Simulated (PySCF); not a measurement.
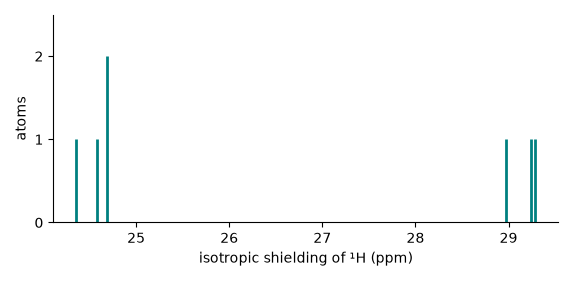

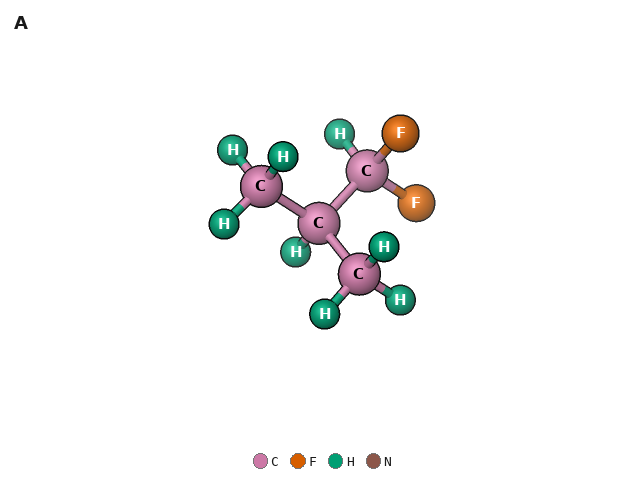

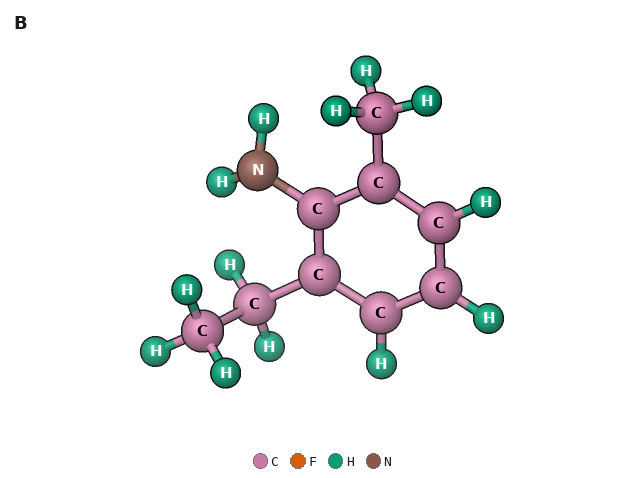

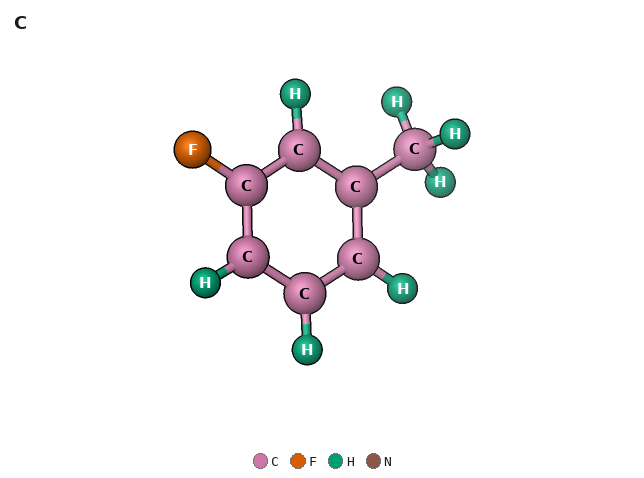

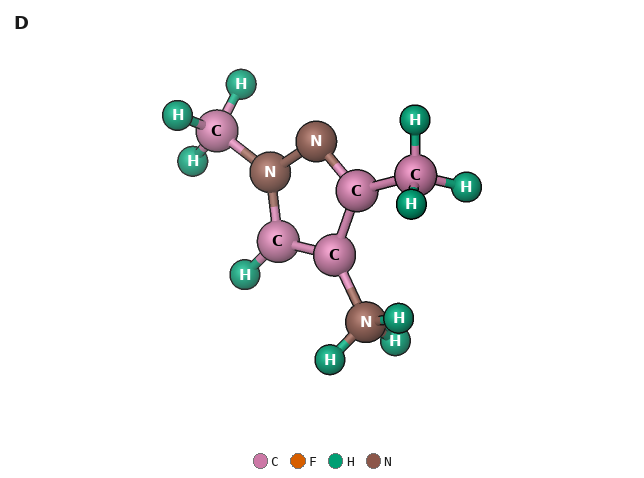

The sticks are computed shieldings of one of the molecules, for one fixed geometry (PBE0-D3(BJ)/def2-SVP) without averaging over rotations. Low shielding means a high chemical shift. Method: GIAO WP04/pcSseg-1 NMR shielding, non-relativistic, IEF-PCM chloroform (PySCF 2.14.0).

Match the spectrum to a structure.

Answer. C, `Cc1cccc(F)c1`. Its 7 H atoms give lines at 24.36, 24.58, 24.69 (2 atoms), 28.97, 29.24, 29.29 ppm.

Run times: 4 timed runs behind this (WP04/pcSseg-1 NMR shielding; inputs of 14 to 23 atoms) took 11 to 36 s of wall time each, on one thread (processor not recorded).
